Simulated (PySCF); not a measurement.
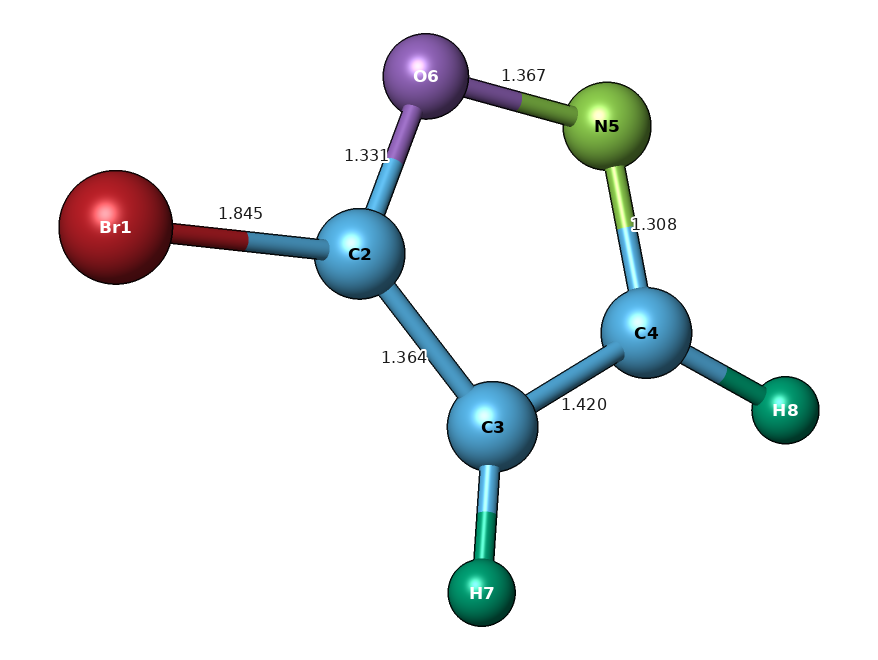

Bond lengths are marked in Å; every bond is drawn as one stick. The computed structure is the end point of a PBE0-D3(BJ)/def2-SVP optimisation. No frequency run is at hand to confirm it as a minimum.

### Assign a bond order to each marked bond.

Br1–C2 single; C2–C3 aromatic; C2–O6 aromatic; C3–C4 aromatic; C4–N5 aromatic; N5–O6 aromatic.

### Give the structure as SMILES.

Brc1ccno1

Timing: the PBE0-D3(BJ)/def2-SVP geometry optimisation behind this (8 atoms in its input) took 51 s (wall time) on one thread of Arm Neoverse V1, with a peak memory of 0.46 GiB. The host was shared with other jobs, which can slow a run.
